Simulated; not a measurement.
# MgB4C: from a guess to a relaxed structure

Where does this trial cell of MgB4C go when cell and atoms are let free?

Method: DFT PBE, scalar-relativistic, plane waves, PAW.

1 further run of the same task is left out (it didn't finish).

## Step 1: The system as given

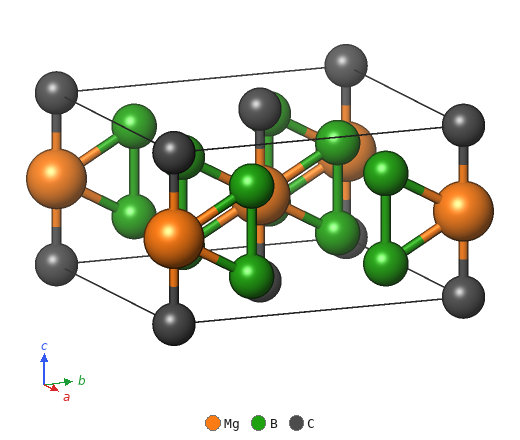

Start, viewed slightly off an axis; magnesium orange, boron green, carbon dark grey. Atoms on the faces are drawn again on the opposite ones. The cell drawn here is the conventional one.

Structure file:

```cif
data_structure
_symmetry_space_group_name_H-M 'P 1'
_symmetry_Int_Tables_number 1
_cell_length_a 4.1632
_cell_length_b 4.1632
_cell_length_c 3.3819
_cell_angle_alpha 90.000
_cell_angle_beta 90.000
_cell_angle_gamma 93.391
_cell_volume 58.51
loop_
_atom_site_label
_atom_site_type_symbol
_atom_site_fract_x
_atom_site_fract_y
_atom_site_fract_z
_atom_site_occupancy
Mg1 Mg 0.00000 0.00000 0.50000 1
B1 B 0.73176 0.26824 0.76275 1
B2 B 0.26824 0.73176 0.76275 1
B3 B 0.73176 0.26824 0.23725 1
B4 B 0.26824 0.73176 0.23725 1
C1 C 0.00000 0.00000 0.00000 1
```

A structure generator made this guess: random cell by space group and Wyckoff sites (Cmmm, No. 65). The dimensions are guesses.

## Step 2: A first look at the guess

input.yaml reads:

```yaml
crystal:
  lattice:
    - [2.85546614, -3.02966506, 0.0]
    - [2.85546614, 3.02966506, 0.0]
    - [0.0, 0.0, 3.38189941]
  atoms:
    - { symbol: Mg, position: [0.0, 0.0, 0.5] }
    - { symbol: B, position: [0.73176285, 0.26823715, 0.76275083] }
    - { symbol: B, position: [0.26823715, 0.73176285, 0.76275083] }
    - { symbol: B, position: [0.73176285, 0.26823715, 0.23724917] }
    - { symbol: B, position: [0.26823715, 0.73176285, 0.23724917] }
    - { symbol: C, position: [0.0, 0.0, 0.0] }
basis:
  ecutwfc: 420
kpoints:
  mp_grid: { grid: [4, 4, 6] }
hamiltonian:
  xc: pbe
scf:
  occupations: { method: gaussian, width: 0.1 }
  lower_state_search: "off"
output:
  forces: true
  stress: true
  eigenvalues: true
```

Command:

```
> dft run input.yaml --threads 1 --pin off --max-ram 2048MiB --backend cpu --events-out ev --progress --plain --runs-dir out
```

Standard output, shortened:

```text
[...]
SCF converged after 6 iterations
Free energy (F): -2785.460596 eV
[...]
E sigma→0 (E₀):  -2785.457261 eV
Entropy (-TS):   -0.006670 eV (-1.112 meV/atom)
Fermi energy:    7.614083 eV
[...]
--- Forces (eV/Å), atoms counted from 1 ---
  atom   1  Mg     0.00000000     0.00000000     0.00000000
  atom   2  B     -0.00000000     2.19043680     1.56500325
  atom   3  B     -0.00000000    -2.19043680     1.56500325
  atom   4  B     -0.00000000     2.19043680    -1.56500325
  atom   5  B     -0.00000000    -2.19043680    -1.56500325
  atom   6  C      0.00000000     0.00000000     0.00000000
[...]
--- Stress (GPa, compression-positive) ---
        5.627283       0.000000       0.000000
        0.000000      54.433923       0.000000
        0.000000       0.000000      66.763129
  P = ⅓ Tr σ = 42.2748 GPa (422.748 kbar)
--- Band table (eV; the first three rows and the last of 28) ---
  k-point 0: bands = ["-66.9178", "-33.8278", "-33.8089", "-33.5357", "-7.3673", "-2.5125", "-0.4440", "2.8216", "3.1665", "3.2271", "3.4892", "4.7999", "5.8237", "8.8500", "9.0310", "10.5770", "11.5799", "13.2146", "14.4999"]
[...]
```

Wall time 1 s (1 thread of Intel Xeon 6975P-C (Granite Rapids), shared host); peak memory 0.34 GiB.

The probe gives pressure 42.3 GPa, largest force 2.69 eV/Å, gap on this mesh none (metal). A guess like this is first relaxed loosely on the coarse mesh.

[end of part 1 of 4]
